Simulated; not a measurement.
A series of calculations on SiH5O

## 1. Relaxation

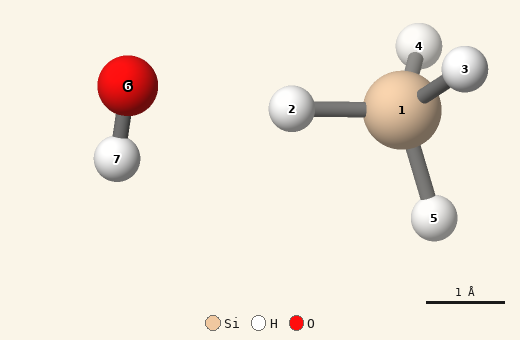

SiH₅O (multiplicity 2), before the relaxation. Style: ball-and-stick. Shown at a tilt.

The run was meant to prepare an end point of a later path (reaction) calculation, from a guessed geometry; whether the relaxed structure still is that end point isn't judged here.

Level of theory: UHF/6-31G*.

Input file:
```yaml
crystal:
  periodic: [false, false, false]
  atoms:
    - { symbol: Si, position_ang: [-0.002309, -0.00303, -0.104147] }
    - { symbol: H, position_ang: [-0.058215, -0.0855, 1.358782] }
    - { symbol: H, position_ang: [1.403625, 0.017341, -0.550113] }
    - { symbol: H, position_ang: [-0.683959, 1.22274, -0.561382] }
    - { symbol: H, position_ang: [-0.679417, -1.180516, -0.685013] }
    - { symbol: O, position_ang: [0.013942, 0.016001, 3.573289] }
    - { symbol: H, position_ang: [-0.506666, -0.788136, 3.597085] }
magnetization:
  spin_polarized: true
  initial_magnetization: 1
basis:
  gaussian: { orbitals: "6-31G*" }
hamiltonian:
  xc: hf
relax:
  f_tol: 0.03
  max_steps: 50
output:
  orbitals: {}
```

Run as
```bash
dft run input.yaml --threads 1 --pin off --max-ram 2048MiB --backend cpu --events-out ev --progress --plain --runs-dir out
```

> Predict the outcome.

The largest move after the best rigid fit is that of O6, 0.88 Å. By element the largest moves are O 0.88 Å, H 0.50 Å, Si 0.18 Å. Near-neighbour distances that change, for instance: Si1–H2 1.466 → 1.479 Å. Over 14 accepted moves (16 points after the start) the energy falls by 7.89 kJ/mol. The largest force component goes from 0.24 to 0.0057 eV/Å. The line search rejected the trial steps at points 8, 10 of the run, counted from 0. The forces were under the threshold at step 9 (counted from 0), but the run went on from there. The run took 11 s on 1 thread of Arm Neoverse V2, on a shared host, peak memory 0.097 GiB.

Step by step:

```json
{"step": "0", "E − E(0), kJ/mol": "0.00", "largest force component, eV/Å": "0.2442", "note": ""}
{"step": "1", "E − E(0), kJ/mol": "-2.94", "largest force component, eV/Å": "0.8118", "note": ""}
{"step": "2", "E − E(0), kJ/mol": "-4.91", "largest force component, eV/Å": "0.6917", "note": ""}
{"step": "3", "E − E(0), kJ/mol": "-5.30", "largest force component, eV/Å": "0.6324", "note": ""}
{"step": "4", "E − E(0), kJ/mol": "-6.83", "largest force component, eV/Å": "0.0562", "note": ""}
{"step": "5", "E − E(0), kJ/mol": "-6.87", "largest force component, eV/Å": "0.0362", "note": ""}
{"step": "6", "E − E(0), kJ/mol": "-6.88", "largest force component, eV/Å": "0.1295", "note": ""}
{"step": "7", "E − E(0), kJ/mol": "-6.98", "largest force component, eV/Å": "0.1303", "note": ""}
{"step": "8", "E − E(0), kJ/mol": "-3.27", "largest force component, eV/Å": "1.5769", "note": "rejected"}
{"step": "9", "E − E(0), kJ/mol": "-7.32", "largest force component, eV/Å": "0.0163", "note": ""}
{"step": "10", "E − E(0), kJ/mol": "-7.26", "largest force component, eV/Å": "0.4831", "note": "rejected"}
{"step": "11", "E − E(0), kJ/mol": "-7.44", "largest force component, eV/Å": "0.1052", "note": ""}
{"step": "12", "E − E(0), kJ/mol": "-7.55", "largest force component, eV/Å": "0.1447", "note": ""}
{"step": "13", "E − E(0), kJ/mol": "-7.66", "largest force component, eV/Å": "0.0170", "note": ""}
{"step": "14", "E − E(0), kJ/mol": "-7.67", "largest force component, eV/Å": "0.3947", "note": ""}
{"step": "15", "E − E(0), kJ/mol": "-7.79", "largest force component, eV/Å": "0.2855", "note": ""}
{"step": "16", "E − E(0), kJ/mol": "-7.89", "largest force component, eV/Å": "0.0057", "note": ""}
```

Final geometry:

```xyz
7

Si   -0.0385   -0.0585   -0.2749
H    -0.2483   -0.3778    1.1541
H     1.4085    0.0225   -0.5419
H    -0.6792    1.2335   -0.5777
H    -0.6422   -1.1236   -1.0955
O    -0.0763   -0.1275    4.4389
H    -0.2370   -0.3698    3.5255
```

After the run, drawn alike:

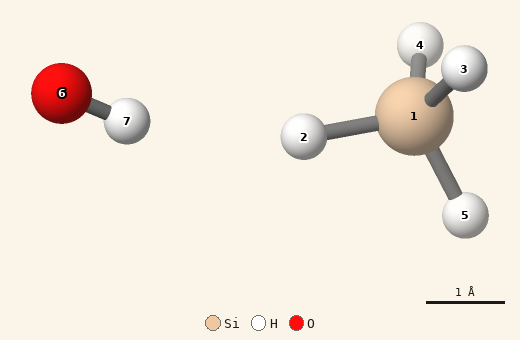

Limits of the set-up: the start holds two separate molecules, 2.2 Å apart at their closest, whose relative position is a soft coordinate and is computed without a dispersion correction; Hartree-Fock leaves out electron correlation.

## 2. Relaxation

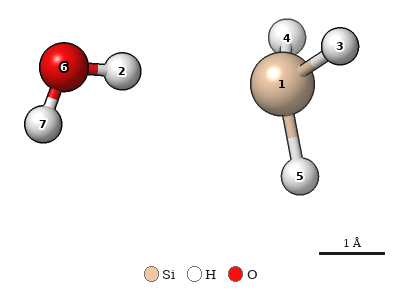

This is the input geometry for a relaxation of SiH₅O (multiplicity 2). Style: ball-and-stick. Shown at a tilt.

The run was meant to prepare an end point of a later path (reaction) calculation, from a guessed geometry; whether the relaxed structure still is that end point isn't judged here.

Level of theory: UHF/6-31G*.

The input:
```yaml
crystal:
  periodic: [false, false, false]
  atoms:
    - { symbol: Si, position_ang: [0.008409, 0.013627, -0.316625] }
    - { symbol: H, position_ang: [-0.009707, -0.012593, 2.350534] }
    - { symbol: H, position_ang: [1.414778, 0.009745, -0.758084] }
    - { symbol: H, position_ang: [-0.697178, 1.229149, -0.761167] }
    - { symbol: H, position_ang: [-0.695217, -1.205688, -0.759962] }
    - { symbol: O, position_ang: [-0.017937, -0.031431, 3.321549] }
    - { symbol: H, position_ang: [-0.516148, -0.803908, 3.552256] }
magnetization:
  spin_polarized: true
  initial_magnetization: 1
basis:
  gaussian: { orbitals: "6-31G*" }
hamiltonian:
  xc: hf
relax:
  f_tol: 0.03
  max_steps: 50
output:
  orbitals: {}
```

Run as
```bash
dft run input.yaml --threads 1 --pin off --max-ram 2048MiB --backend cpu --events-out ev --progress --plain --runs-dir out
```

Where does the relaxation end?

The atom that moves furthest after the best rigid fit is H4 (1.15 Å). Largest moves by element: H 1.15 Å, O 0.68 Å, Si 0.39 Å. Some distances before and after: H2–O6 0.971 → 0.948 Å, Si1–H4 1.474 → 1.480 Å. The energy falls by 3.14 kcal/mol in 33 accepted moves (45 points after the start). The largest force component goes from 1.4 to 0.023 eV/Å. The line search rejected the trial steps at points 3, 6, 12, 13, 14, 16, 19, 23 and more of the run, counted from 0. The forces were under the threshold at step 5 (counted from 0), but the run went on from there.

The structure at the end:

```xyz
7

Si   -0.1922    0.3324   -0.4343
H     0.0822    0.3184    3.3724
H     1.2618    0.1829   -0.2485
H    -0.4890    0.7962   -1.8077
H    -0.9084   -0.9295   -0.1620
O     0.2286   -0.4620    2.8546
H    -0.4960   -1.0395    3.0540
```

After the run, drawn alike:

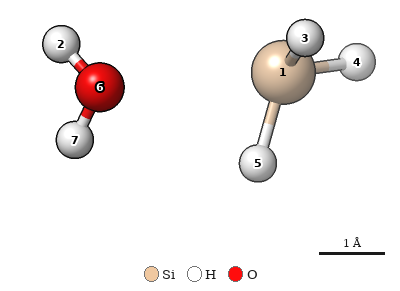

Limits of the set-up: the start holds two separate molecules, 2.7 Å apart at their closest, whose relative position is a soft coordinate and is computed without a dispersion correction; Hartree-Fock leaves out electron correlation.

## 3. Path

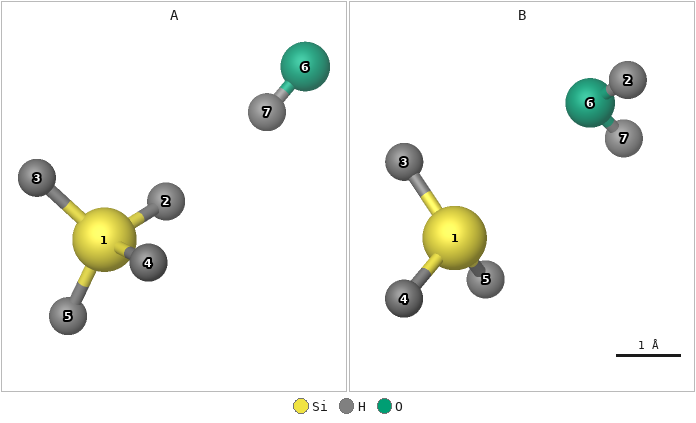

The two relaxed end points of a path for SiH5O (multiplicity 2), made up at the start of SiH4 and HO. A ball-and-stick model, seen from a free direction.

All numbers below come from UHF/6-31G* in the program.

Run with 5 movable images; climbing image; force threshold 0.03 eV/Å; iteration limit 60.

Start:
```xyz
7

Si   -0.0385   -0.0581   -0.2749
H    -0.2483   -0.3779    1.1540
H     1.4085    0.0231   -0.5418
H    -0.6792    1.2341   -0.5772
H    -0.6422   -1.1228   -1.0959
O    -0.0763   -0.1288    4.4389
H    -0.2370   -0.3707    3.5254
```

End:
```xyz
7

Si   -0.1589    0.3170   -0.4417
H    -0.0338    0.3416    3.3728
H     1.2921    0.2381   -0.1982
H    -0.4233    0.7568   -1.8295
H    -0.8247   -0.9758   -0.1866
O     0.1696   -0.4344    2.8678
H    -0.5341   -1.0444    3.0438
```

**What barrier does the band find between them, and by what path?**

The highest point, image 3, lies 1.02 eV above the start and 1.32 eV above the end; the end is at −0.30 eV relative to the start. A hydrogen atom shifts from one atom to another. Breaking: Si1–H2 (1.48 → 1.68 at the top → 3.82 Å). Forming: H2–O6 (3.30 → 1.26 at the top → 0.95 Å). The band is converged. At the top, the vibrational analysis gives one imaginary mode (2619i cm⁻¹), as a transition state must have.

Energies of the converged images:

| image | path (Å) | E (eV) |
| --- | --- | --- |
| 0 | 0.00 | 0.000 |
| 1 | 1.13 | -0.001 |
| 2 | 2.26 | 0.036 |
| 3 | 3.38 | 1.020 |
| 4 | 4.47 | -0.187 |
| 5 | 5.55 | -0.267 |
| 6 | 6.64 | -0.299 |

The geometry at the top of the path:

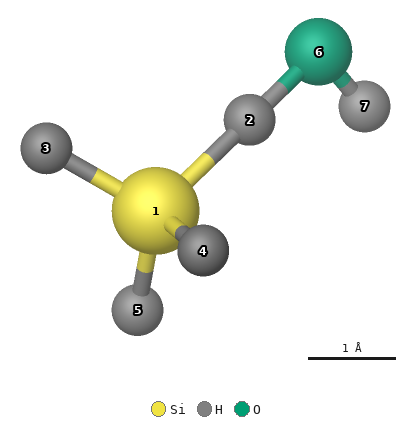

Limits of the set-up: the start holds two separate molecules, 2.4 Å apart at their closest, whose relative position is a soft coordinate and is computed without a dispersion correction; Hartree-Fock leaves out electron correlation.
